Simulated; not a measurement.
**Photoemission of amorphous B2O3**

Aim: make a small model of amorphous B2O3 and see how disorder spreads its core levels and valence spectrum.

Method: DFT, r2SCAN, plane-wave PAW, default files, scalar-relativistic.

## 1. The starting structure

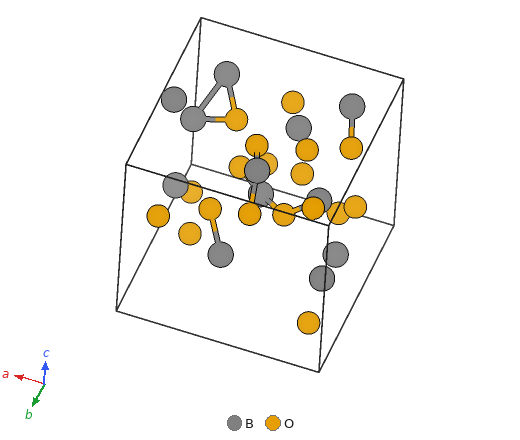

Start, viewed from a free direction; boron grey, oxygen orange. Bonds to atoms that aren't drawn are left out.

The cell holds 30 atoms: 12 B and 18 O. Its edges and angles: a = 7.211 Å, b = 7.211 Å, c = 7.211 Å, α = 90.0°, β = 90.0°, γ = 90.0°. How the cell was made: glass; density 1.85 g/cm³; hottest run set to 2600 K; random start, relaxed, three short dynamics runs, relaxed.

## 2. Relaxation

Random starting positions are first pushed apart, with loose settings.

input.yaml reads:

```yaml
crystal:
  lattice:
    - [7.2108206158, 0.0, 0.0]
    - [0.0, 7.2108206158, 0.0]
    - [0.0, 0.0, 7.2108206158]
  atoms:
    - { symbol: B, position: [0.9430561056, 0.5113275528, 0.9762437057] }
    - { symbol: B, position: [0.0808360239, 0.607355832, 0.3764865844] }
    - { symbol: B, position: [0.801901207, 0.1745278161, 0.8716352742] }
    - { symbol: B, position: [0.5439414008, 0.9022150797, 0.4771535238] }
    - { symbol: B, position: [0.4304962777, 0.7889467175, 0.9841529999] }
    - { symbol: B, position: [0.1776925858, 0.6088516168, 0.7048647456] }
    - { symbol: B, position: [0.4978675988, 0.493619834, 0.5002261893] }
    - { symbol: B, position: [0.9585822861, 0.3499373998, 0.2237711468] }
    - { symbol: B, position: [0.1707298194, 0.2213516599, 0.9625074113] }
    - { symbol: B, position: [0.8842230516, 0.3822918262, 0.7394732431] }
    - { symbol: B, position: [0.0419680372, 0.9150572012, 0.5371708512] }
    - { symbol: B, position: [0.3950105103, 0.3073579197, 0.8070479361] }
    - { symbol: O, position: [0.1074715899, 0.3921889137, 0.8764338172] }
    - { symbol: O, position: [0.9176424148, 0.2334762687, 0.0787201505] }
    - { symbol: O, position: [0.7877274985, 0.6217780654, 0.2375048176] }
    - { symbol: O, position: [0.5058931942, 0.0714182221, 0.7000873205] }
    - { symbol: O, position: [0.6448150233, 0.3703358831, 0.499308566] }
    - { symbol: O, position: [0.3354824998, 0.6340865264, 0.5682609351] }
    - { symbol: O, position: [0.6171147571, 0.0633796207, 0.225141601] }
    - { symbol: O, position: [0.0719045608, 0.3832978498, 0.4810084938] }
    - { symbol: O, position: [0.5003297121, 0.597465841, 0.9348783961] }
    - { symbol: O, position: [0.693893127, 0.3226172175, 0.7552872255] }
    - { symbol: O, position: [0.182980806, 0.2848126024, 0.2919408223] }
    - { symbol: O, position: [0.415318043, 0.9071138493, 0.81253963] }
    - { symbol: O, position: [0.2861330539, 0.5017994027, 0.8984547502] }
    - { symbol: O, position: [0.1129725553, 0.8969057816, 0.9697327317] }
    - { symbol: O, position: [0.084894457, 0.9398241869, 0.2414614868] }
    - { symbol: O, position: [0.831473167, 0.9875421296, 0.7056971046] }
    - { symbol: O, position: [0.6469471506, 0.7842760222, 0.6283150439] }
    - { symbol: O, position: [0.3709537279, 0.2817369566, 0.4790713945] }
kpoints:
  mp_grid: { grid: [1, 1, 1] }
scf:
  occupations: { method: fermi_dirac, width: 0.1 }
  n_extra_bands: 21
hamiltonian:
  xc: r2scan
  pseudopotentials: { kind: paw }
output:
  forces: true
basis:
  ecutwfc: 320
relax:
  f_tol: 0.2
  max_steps: 25
```

Command:

```bash
$ dft run input.yaml --threads 3 --pin off --max-ram 8192MiB --backend cpu --events-out ev --progress --plain --runs-dir out
```

Numbers of over 12 decimals in the logs are rounded to 6 here.

Output:

```text
Warning: basis.ecutwfc = 320 eV is below the records' recommended 500 eV, and the density's cutoff is lower with it unless basis.ecutrho_ratio is high enough to keep the records' density cutoff: compare with a run at a higher cutoff
scf.n_extra_bands = 21 over 72 filled bands (N_el = 144.0): the run solves 93 bands
Engine: dft, x86_64-unknown-linux-gnu
Pseudopotentials: kind: paw
Pseudopotential: B, paw, valence charge 3, recommended cutoff 500 eV (meta_gga), B.paw
Pseudopotential: O, paw, valence charge 6, recommended cutoff 500 eV (meta_gga), O.paw
Functional definition: r2SCAN
  parameter k0 = 0.174
  parameter k1 = 0.065
  parameter a1 = 4.9479
  exchange = r2scan_x(k0 = k0, k1 = k1, a1 = a1)
  correlation = r2scan_c
Crystal: 30 atoms, lattice volume = 374.933 Å³
Basis set: ecut = 320 eV, 4945 PW (Γ), exchange–correlation on 180×180×180 points (64 copies of the dense FFT grid, shifted against one another)
Bands: 93, of which v1, the nominal top of the filled ones, is band 72 counted from 1 (71 counted from 0)
Symmetry: 1 space group operations
Space group: P1 (ITA 1), of the structure as read, at distance tolerance 7.2e-5 Å
k-points: 1
Non-local potential: B, projectors of the file, l = 0: 2, l = 1: 2, l = 2: 1
Non-local potential: O, projectors of the file, l = 0: 2, l = 1: 2, l = 2: 1
PAW form: soft (Blöchl's): semilocal exchange-correlation on the pseudo side does not see the compensation charge
PAW frozen core: B, regenerated for the run's functional (the file was generated under x = pbe(κ = 0.804, μ = 0.219515), c = pbe(β = 0.066725))
PAW frozen core: O, regenerated for the run's functional (the file was generated under x = pbe(κ = 0.804, μ = 0.219515), c = pbe(β = 0.066725))
PAW one-centre angular grid: B, 302 points (default); XC on 160 Gauss nodes
PAW one-centre angular grid: O, 302 points (default); XC on 160 Gauss nodes
Initial density: superposition of atomic densities (neutral atoms: chi_scale 0, normalization atom), corrected by the library's trained network
Initial wavefunctions: pseudopotential atomic-orbital guess
Functional: x = r2scan, c = r2scan; τ floored in thin density (d = 2e-4 eV/Å³)
SCF iter   1: F=—  HF=-12029.438158 eV  |F-HF|=—  |Δ(HF+E_count)|=         —  Δρ=3.01e-2  dr2=5.72e0  dr2_τ=1.16e0  ethr=1.77e-3  ⟨swp⟩=4.0  Hψ=358  notcnv=0  defer=1
preconditioner: auto → LDOS  [insulator: Δε(μ)=0.327 eV  Ē_g=10.220 eV  σ=0.100 eV  W_gap=0.67  n_scr=80 (ndim 8)  ℏωp=22.9 eV  f_vac=0.081  D(μ)=8.22/eV (n_scr^D=56)  ε∞_Penn≈6.0  β→1.0]
SCF iter   2: F=—  HF=-12029.785370 eV  |F-HF|=—  |Δ(HF+E_count)|=   3.47e-1  Δρ=2.95e-2  dr2=5.84e0  dr2_τ=4.65e-1  ethr=1.77e-3  ⟨swp⟩=3.0  Hψ=183  notcnv=0  defer=4
[...]
relax step   5: F+E_penalty+E_count = -12067.34435646 eV  Δ(F+E_penalty+E_count) = -7.570e0 eV  max|allowed force component| = 4.834e0 eV/Å  Δτ_max = 0.1952 Å  (12 SCF iters, dr2 threshold 1.00e-4 eV, accepted)
relax step  10: F+E_penalty+E_count = -12094.20871925 eV  Δ(F+E_penalty+E_count) = -3.746e0 eV  max|allowed force component| = 4.542e0 eV/Å  Δτ_max = 0.1950 Å  (12 SCF iters, dr2 threshold 1.00e-4 eV, accepted)
relax step  15: F+E_penalty+E_count = -12105.88616254 eV  Δ(F+E_penalty+E_count) = -1.700e0 eV  max|allowed force component| = 5.815e0 eV/Å  Δτ_max = 0.1946 Å  (7 SCF iters, dr2 threshold 1.00e-4 eV, accepted)
relax step  20: F+E_penalty+E_count = -12113.09307313 eV  Δ(F+E_penalty+E_count) = -5.959e-1 eV  max|allowed force component| = 7.525e-1 eV/Å  Δτ_max = 0.1949 Å  (7 SCF iters, dr2 threshold 1.00e-4 eV, accepted)
relax step  25: F+E_penalty+E_count = -12120.04650358 eV  Δ(F+E_penalty+E_count) = -2.416e0 eV  max|allowed force component| = 3.368e0 eV/Å  Δτ_max = 0.1947 Å  (10 SCF iters, accepted)
Step failed. What follows is not a result of the run: it is the report of the last solve that finished, which converged after 10 SCF iterations.
Free energy (F): -12120.046504 eV
Harris-Foulkes:  -12120.046504 eV  (|F-HF|=1.48e-8)
Internal energy: -12120.046504 eV  (E = F + TS)
E sigma→0 (E₀):  -12120.046504 eV
Fermi energy:    3.399216 eV
--- Per-component energies (eV) ---
  E_band       = -1120.253059
  E_kinetic    = 3781.264624
  E_local      = -11483.199058  (includes V_loc(G=0)·N_el)
  E_nonlocal   = 966.162959
  E_hartree    = 4276.216554
  E_xc         = -1682.092830
  E_vxc        = -2387.441288  (∫ρ·V_xc dr)
  E_paw        = -3843.713989  (= ΣΔE_a)
  E_vpaw       = -704.628115  (= ΣTr[D̂ρ^β])
  E_aug_tail   = 0.119470  (compensation charges beyond the density's cutoff)
  E_vtau       = 155.039872  (kinetic-family band-sum trace: ∫τ·v_τ [+ j·A + Jᵃ·Aᵃ] dr)
  E_ewald      = -4134.007993
  E_core_change = -0.796241  (= ΣΔE_core)
  E_smearing   = -0.000000  (= −TS)
  E_closure    = -0.000000  (closes the sum)
  Σ components = -12120.046504   (vs F -12120.046504, Δ=0.00e0)
--- Forces (eV/Å), atoms counted from 1 ---
  atom   1  B      0.08483519    -0.48589960     0.45390895
  atom   2  B     -1.62263079    -0.63147191    -0.20291300
  atom   3  B     -0.06006746     0.08835190    -0.18767169
  atom   4  B     -0.46810750     0.39376464     0.27606744
  atom   5  B      0.16328420     0.23230475    -1.17316654
  atom   6  B      0.55155829     1.47394865     3.36794315
  atom   7  B     -0.82218235     1.76216885     1.23968607
  atom   8  B      0.33381047    -1.29451994    -0.14866714
[...]
atom  27  O     -0.13186846     0.36712396     0.21545559
  atom  28  O     -0.12232563    -0.11745572    -0.00177624
  atom  29  O      0.10230613     0.41502448    -0.51888733
  atom  30  O      0.10021160    -0.31990950    -0.32203764
  max |Σ_I F_I| component: 9.03e-5 eV/Å
End of that report.
Error: geometry relaxation did not converge after 25 steps: max|allowed force component| = 3.37e0 eV/Å (threshold 2.0e-1). Raise `relax.max_steps` over both its present limit and 25, loosen `relax.f_tol`, or start from a geometry closer to equilibrium. Where this run's directory can be resumed (`checkpoint.write`), a resume goes on for up to `relax.max_steps` more
```

The job ended after 1.8 min (3 threads of Intel Xeon at 2.80GHz (Skylake/Cascade Lake), shared host; peak memory 0.73 GiB).

The run stopped without converging, so none of its numbers is a property of the system.

The program's message: “Error: geometry relaxation did not converge after 25 steps: max|allowed force component| = 3.37e0 eV/Å (threshold 2.0e-1). Raise `relax.max_steps` over both its present limit and 25, loosen `relax.f_t …”

## 3. Dynamics at 2600 K

A short run with the thermostat set to 2600 K, starting from rest and too brief to equilibrate, lets the random network rearrange; the cutoff and mesh are cut down, since only a plausible structure is wanted. It starts from the last accepted geometry of the run before, which hadn't met its force target.

input.yaml reads:

```yaml
crystal:
  lattice:
    - [7.2108206158, 0.0, 0.0]
    - [0.0, 7.2108206158, 0.0]
    - [0.0, 0.0, 7.2108206158]
  atoms:
    - { symbol: B, position: [0.93758774, 0.55232174, 0.98488236] }
    - { symbol: B, position: [-0.11235046, 0.58846936, 0.3922039] }
    - { symbol: B, position: [0.86883454, 0.13594292, 0.82033104] }
    - { symbol: B, position: [0.53005243, 0.98292585, 0.38806762] }
    - { symbol: B, position: [0.33784352, 0.8484793, 0.93598432] }
    - { symbol: B, position: [0.43469657, 0.58853218, 0.7655872] }
    - { symbol: B, position: [0.52024675, 0.45813218, 0.48321102] }
    - { symbol: B, position: [1.03619732, 0.2967371, 0.07157882] }
    - { symbol: B, position: [0.24079659, 0.05935067, 1.15239214] }
    - { symbol: B, position: [0.89572926, 0.46181692, 0.73266072] }
    - { symbol: B, position: [-0.1803932, 0.89664053, 0.55432498] }
    - { symbol: B, position: [0.43060883, 0.2733969, 0.73972524] }
    - { symbol: O, position: [0.07691857, 0.42843723, 0.92681892] }
    - { symbol: O, position: [0.92054599, 0.15061143, 0.00477671] }
    - { symbol: O, position: [0.94476737, 0.51726249, 0.1893123] }
    - { symbol: O, position: [0.39156792, 0.12754512, 0.85577985] }
    - { symbol: O, position: [0.65661708, 0.50667063, 0.3783206] }
    - { symbol: O, position: [0.41289364, 0.62455166, 0.58644102] }
    - { symbol: O, position: [0.43366812, 0.04001597, 0.25619941] }
    - { symbol: O, position: [-0.04081491, 0.50386887, 0.55546535] }
    - { symbol: O, position: [0.45601606, 0.70981547, 0.9432398] }
    - { symbol: O, position: [0.80122642, 0.292201, 0.73578186] }
    - { symbol: O, position: [0.17781804, 0.22751932, 0.19016033] }
    - { symbol: O, position: [0.34191074, 0.95743305, 0.76906281] }
    - { symbol: O, position: [0.44369804, 0.42275341, 0.85059806] }
    - { symbol: O, position: [0.21295135, 0.8977153, 1.07138305] }
    - { symbol: O, position: [-0.1063406, 0.78606088, 0.41865027] }
    - { symbol: O, position: [0.89425342, 0.9757827, 0.71188583] }
    - { symbol: O, position: [0.62884327, 0.93842176, 0.52759945] }
    - { symbol: O, position: [0.4538618, 0.28748323, 0.55215297] }
kpoints:
  mp_grid: { grid: [1, 1, 1] }
scf:
  occupations: { method: fermi_dirac, width: 0.1 }
  n_extra_bands: 21
hamiltonian:
  xc: r2scan
  pseudopotentials: { kind: paw }
output:
  forces: true
basis:
  ecutwfc: 320
md:
  timestep: 1.5
  n_steps: 150
  ensemble: nvt_langevin
  temperature: 2600
  seed: 0
```

Output:

```text
Warning: md: disabling space-group detection — thermal motion breaks the input geometry's symmetry, so no spatial operation reduces the k-mesh or symmetrises the density; time reversal is kept, so that k and −k are solved as one point where they differ and the mesh holds both, and exact exchange and, on two spinor components, a DFT+U term hold to it where the run has them: on two components no moment then forms, and  [...]
Warning: basis.ecutwfc = 320 eV is below the records' recommended 500 eV, and the density's cutoff is lower with it unless basis.ecutrho_ratio is high enough to keep the records' density cutoff: compare with a run at a higher cutoff
scf.n_extra_bands = 21 over 72 filled bands (N_el = 144.0): the run solves 93 bands
Engine: dft, x86_64-unknown-linux-gnu
Pseudopotentials: kind: paw
Pseudopotential: B, paw, valence charge 3, recommended cutoff 500 eV (meta_gga), B.paw
Pseudopotential: O, paw, valence charge 6, recommended cutoff 500 eV (meta_gga), O.paw
Functional definition: r2SCAN
  parameter k0 = 0.174
  parameter k1 = 0.065
  parameter a1 = 4.9479
  exchange = r2scan_x(k0 = k0, k1 = k1, a1 = a1)
  correlation = r2scan_c
Crystal: 30 atoms, lattice volume = 374.933 Å³
Basis set: ecut = 320 eV, 4945 PW (Γ), exchange–correlation on 180×180×180 points (64 copies of the dense FFT grid, shifted against one another)
Bands: 93, of which v1, the nominal top of the filled ones, is band 72 counted from 1 (71 counted from 0)
Symmetry: 1 space group operations
k-points: 1
Non-local potential: B, projectors of the file, l = 0: 2, l = 1: 2, l = 2: 1
Non-local potential: O, projectors of the file, l = 0: 2, l = 1: 2, l = 2: 1
PAW form: soft (Blöchl's): semilocal exchange-correlation on the pseudo side does not see the compensation charge
PAW frozen core: B, regenerated for the run's functional (the file was generated under x = pbe(κ = 0.804, μ = 0.219515), c = pbe(β = 0.066725))
PAW frozen core: O, regenerated for the run's functional (the file was generated under x = pbe(κ = 0.804, μ = 0.219515), c = pbe(β = 0.066725))
PAW one-centre angular grid: B, 302 points (default); XC on 160 Gauss nodes
PAW one-centre angular grid: O, 302 points (default); XC on 160 Gauss nodes
Initial density: superposition of atomic densities (neutral atoms: chi_scale 0, normalization atom), corrected by the library's trained network
Initial wavefunctions: pseudopotential atomic-orbital guess
Functional: x = r2scan, c = r2scan; τ floored in thin density (d = 2e-4 eV/Å³)
SCF iter   1: F=—  HF=-12119.127435 eV  |F-HF|=—  |Δ(HF+E_count)|=         —  Δρ=1.48e-2  dr2=4.86e-1  dr2_τ=3.43e0  ethr=1.77e-3  ⟨swp⟩=7.0  Hψ=429  notcnv=0  defer=4
preconditioner: auto → Resta (q_TF=auto, 2.326 Å⁻¹)  ε∞=3.0  [insulator: Δε(μ)=4.449 eV  Ē_g=16.092 eV  σ=0.100 eV  W_gap=1.00  n_scr=80 (ndim 8)  ℏωp=23.0 eV  f_vac=0.239  D(μ)=0.00/eV (n_scr^D=0)  ε∞_Penn≈3.0]
[...]
SCF iter   3: F=—  HF=-12120.051616 eV  |F-HF|=—  |Δ(HF+E_count)|=   9.50e-3  Δρ=2.82e-3  dr2=2.46e-2  dr2_τ=4.82e-3  ethr=1.01e-4  ⟨swp⟩=2.0  Hψ=139  notcnv=0  defer=14
SCF iter   4: F=—  HF=-12120.046229 eV  |F-HF|=—  |Δ(HF+E_count)|=   5.39e-3  Δρ=5.98e-4  dr2=1.54e-3  dr2_τ=1.40e-4  ethr=1.71e-5  ⟨swp⟩=2.0  Hψ=161  notcnv=0  defer=14
SCF iter   5: F=—  HF=-12120.046443 eV  |F-HF|=—  |Δ(HF+E_count)|=   2.14e-4  Δρ=3.13e-4  dr2=4.29e-4  dr2_τ=3.74e-5  ethr=1.07e-6  ⟨swp⟩=2.0  Hψ=136  notcnv=0  defer=14
SCF iter   6: F=—  HF=-12120.046497 eV  |F-HF|=—  |Δ(HF+E_count)|=   5.42e-5  Δρ=1.83e-4  dr2=1.07e-4  dr2_τ=1.65e-5  ethr=2.98e-7  ⟨swp⟩=2.0  Hψ=151  notcnv=0  defer=14
SCF iter   7: F=—  HF=-12120.046498 eV  |F-HF|=—  |Δ(HF+E_count)|=   4.48e-7  Δρ=4.24e-5  dr2=6.64e-6  dr2_τ=5.45e-7  ethr=7.40e-8  ⟨swp⟩=2.0  Hψ=151  notcnv=0  defer=14
SCF iter   8: F=—  HF=-12120.046502 eV  |F-HF|=—  |Δ(HF+E_count)|=   4.27e-6  Δρ=2.93e-5  dr2=2.68e-6  dr2_τ=3.37e-7  ethr=4.61e-9  ⟨swp⟩=2.0  Hψ=151  notcnv=0  defer=14
SCF iter   9: F=—  HF=-12120.046502 eV  |F-HF|=—  |Δ(HF+E_count)|=   2.85e-8  Δρ=5.82e-6  dr2=1.43e-7  dr2_τ=1.36e-8  ethr=1.86e-9  ⟨swp⟩=2.0  Hψ=151  notcnv=0  defer=14
SCF iter  10: F=—  HF=-12120.046502 eV  |F-HF|=—  |Δ(HF+E_count)|=   1.51e-7  Δρ=3.15e-6  dr2=3.52e-8  dr2_τ=4.26e-9  ethr=2.08e-11  ⟨swp⟩=5.0  Hψ=315  notcnv=0
SCF iter  11: F=-12120.046502 eV  HF=-12120.046502 eV  |F-HF|=3.42e-9  |Δ(HF+E_count)|=   1.58e-8  Δρ=1.40e-6  dr2=7.65e-9  dr2_τ=8.66e-10  ethr=2.08e-11  ⟨swp⟩=4.0  Hψ=294  notcnv=0
SCF 1 converged in 11 iterations: F = -12120.046502 eV  dr2 = 7.65e-9
[... from here on, the SCF cycles and remarks between the steps are left out, and one step in 5 is shown ...]
md step     0: t =     0.00 fs  T =     0.0 K  F+E_penalty+E_count = -12120.04650224 eV  E_kin = 0.000000 eV  (11 SCF iters)
md step     1: t =     1.50 fs  T =    92.9 K  F+E_penalty+E_count = -12120.09135193 eV  E_kin = 0.360304 eV  (8 SCF iters)
md step     4: t =     6.00 fs  T =   372.6 K  F+E_penalty+E_count = -12120.39826936 eV  E_kin = 1.444894 eV  (9 SCF iters)
md step     9: t =    13.50 fs  T =   751.0 K  F+E_penalty+E_count = -12120.80103567 eV  E_kin = 2.912216 eV  (8 SCF iters)
md step    14: t =    21.00 fs  T =  1020.4 K  F+E_penalty+E_count = -12120.65279126 eV  E_kin = 3.956925 eV  (7 SCF iters)
md step    19: t =    28.50 fs  T =  1238.0 K  F+E_penalty+E_count = -12120.65703783 eV  E_kin = 4.800652 eV  (8 SCF iters)
md step    24: t =    36.00 fs  T =  1248.9 K  F+E_penalty+E_count = -12120.35479404 eV  E_kin = 4.842953 eV  (8 SCF iters)
md step    29: t =    43.50 fs  T =  1353.0 K  F+E_penalty+E_count = -12119.64654681 eV  E_kin = 5.246625 eV  (8 SCF iters)
md step    34: t =    51.00 fs  T =  1574.4 K  F+E_penalty+E_count = -12118.90298404 eV  E_kin = 6.105371 eV  (9 SCF iters)
md step    39: t =    58.50 fs  T =  1520.7 K  F+E_penalty+E_count = -12118.44767352 eV  E_kin = 5.896854 eV  (8 SCF iters)
md step    44: t =    66.00 fs  T =  1573.9 K  F+E_penalty+E_count = -12117.73279797 eV  E_kin = 6.103403 eV  (8 SCF iters)
md step    49: t =    73.50 fs  T =  1916.5 K  F+E_penalty+E_count = -12118.72874243 eV  E_kin = 7.431833 eV  (8 SCF iters)
md step    54: t =    81.00 fs  T =  1788.9 K  F+E_penalty+E_count = -12118.14129015 eV  E_kin = 6.937182 eV  (9 SCF iters)
md step    59: t =    88.50 fs  T =  2071.9 K  F+E_penalty+E_count = -12118.50454217 eV  E_kin = 8.034483 eV  (15 SCF iters)
[...]
```

It took 11 min on 3 threads; peak memory 0.81 GiB.

The run was cut off at its time limit.

(Part 1 of 6 ends here.)

[Logs are printed without paths, hosts, clocks, repeated set-up lines and the standing remarks that a program may print on its own settings, such as how far it seeks lower states.]

[Hosts, paths, dates, database ids (printed as entryN), source tags and the programs' standing remarks are cut or masked in the printed files.]

[Maps of the electrostatic potential energy from the program leave out the sawtooth potential of an applied field or a dipole correction, so their vacuum need not be flat; work functions include it.]
